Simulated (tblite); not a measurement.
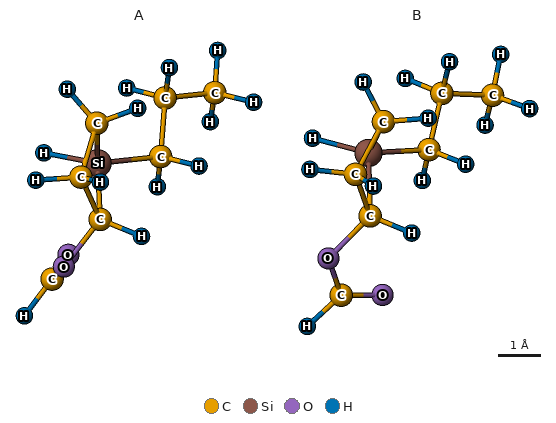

Two geometries of C$_{7}$H$_{14}$O$_{2}$Si, drawn at one scale. One is the start of a relaxation, the other its converged end. The picture is a ball-and-stick view, seen from a free direction.

The calculation used GFN2-xTB geometry optimisation, gas phase (tblite). 

Q: Which one is relaxed?

A: Structure A is the relaxed one. The atom that moves furthest after the best rigid fit is an O atom (1.32 Å). Largest moves by element: O 1.32 Å, H 0.48 Å, C 0.47 Å, Si 0.30 Å. Near-neighbour distances that change, for instance: O–Si 3.498 → 2.506 Å, C–O 1.354 → 1.299 Å, C–Si 1.837 → 1.890 Å, C–C 1.576 → 1.530 Å. Among the angles between lasting bonds that change: C–Si–H 114.0° → 107.1°, C–Si–C 112.7° → 119.1°, O–C–H 112.5° → 106.3°. Groups turn about C–O by about 50°. The energy falls by 12.6 kcal/mol in 102 geometry steps. The run took 1.7 s on 1 thread of Arm Neoverse N1, on a shared host.
